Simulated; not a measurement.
# The potential across H/Hf(0001)

A slab of H/Hf(0001) between vacuum on both sides (PBE, 12 × 12 k-points in the plane). The curve is the electrostatic potential energy of an electron, averaged over planes parallel to the surface; zero is the Fermi level.

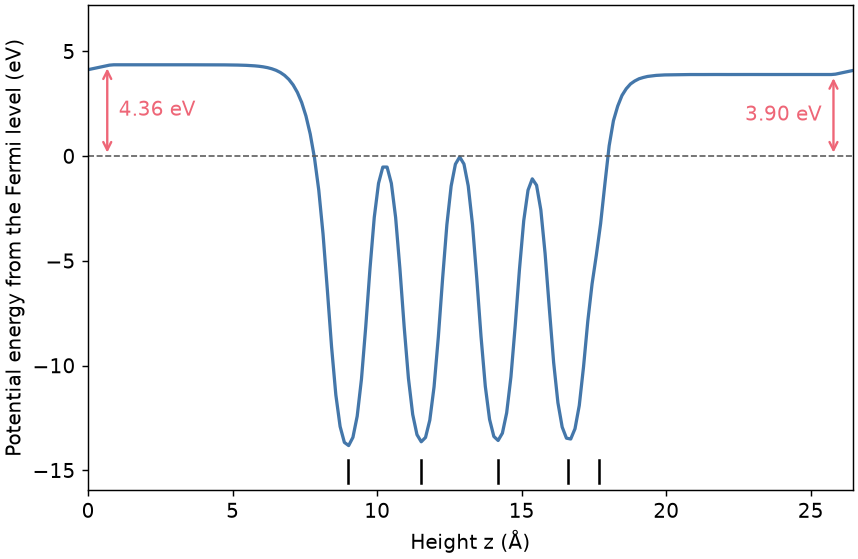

Away from the slab the potential is flat, and its height above the Fermi level is the work function: 3.90 eV on the upper face and 4.36 eV on the lower one. The difference of 0.46 eV is the step that the slab's dipole makes between its two sides. The kink at the cell's edge is the counter-step of the dipole correction. The ticks at the foot mark the five atomic layers, the adsorbate among them, 8.7 Å from the first to the last. There is one H atom to 8.9 Å² of surface. H sits on the upper face alone, in fcc hollows; whether it would rather sit elsewhere isn't told here. The lower face is bare. Near the atoms the curve depends on how their cores are smoothed; only its flat parts count here. With so few layers the work function can still change by about a tenth of an eV as the slab grows.

Values given without a source come from calculations.

The run (relaxation of atoms, PBE, Hf4H, 5 atoms, k-mesh 12×12×1, cutoff 420 eV) took 27 s on 4 threads of Arm Neoverse V1, shared host.
